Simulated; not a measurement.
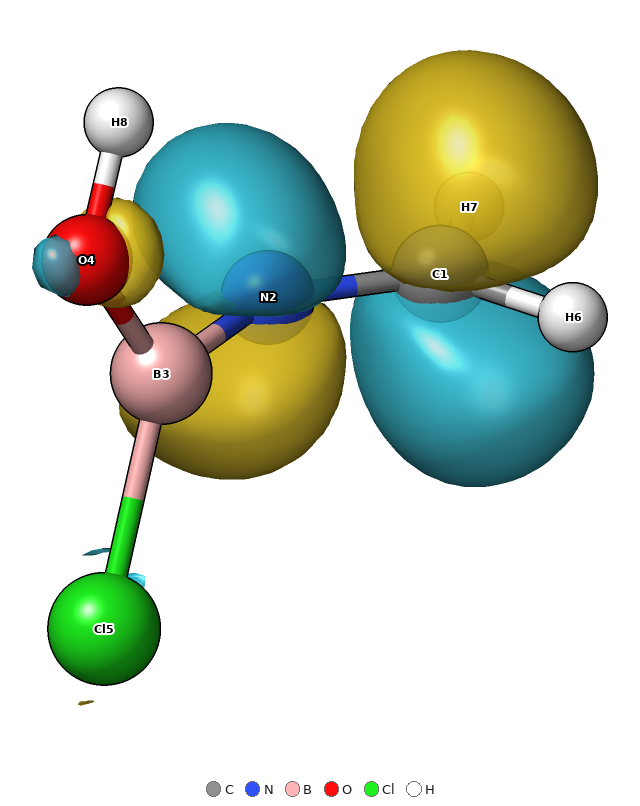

The picture shows: CH3BClNO (SMILES C=NB(O)Cl). One frontier orbital at ±0.15 Å⁻³ᐟ² (yellow and cyan are the two phases), seen at an oblique angle.

These are results of RKS B3LYP/def2-SVP, not measurements.

| atom | x (Å) | y (Å) | z (Å) |
| --- | --- | --- | --- |
| C | -0.4004 | 0.2480 | 1.3670 |
| N | 0.2137 | 0.3714 | 0.2782 |
| B | 0.0937 | 0.0809 | -1.0994 |
| O | -0.2940 | 0.9954 | -2.0245 |
| Cl | 0.5892 | -1.5242 | -1.6927 |
| H | -1.4061 | -0.2113 | 1.4575 |
| H | 0.0468 | 0.5987 | 2.3155 |
| H | -0.5118 | 1.8543 | -1.6397 |

Question: Which orbital is it: HOMO or LUMO?

Answer: The LUMO, at −1.35 eV. By Hirshfeld shares it lies mainly on C1 (about 45 %), N2 (about 30 %) and B3 (about 5 %); π-antibonding (π*) across C1–N2.

Cost: the B3LYP/def2-SVP relaxation behind this (8 atoms in its input) took 2.2 min (wall time) on one thread of AMD EPYC 7R43 (Zen 3). The host was shared, and the program was a development build.
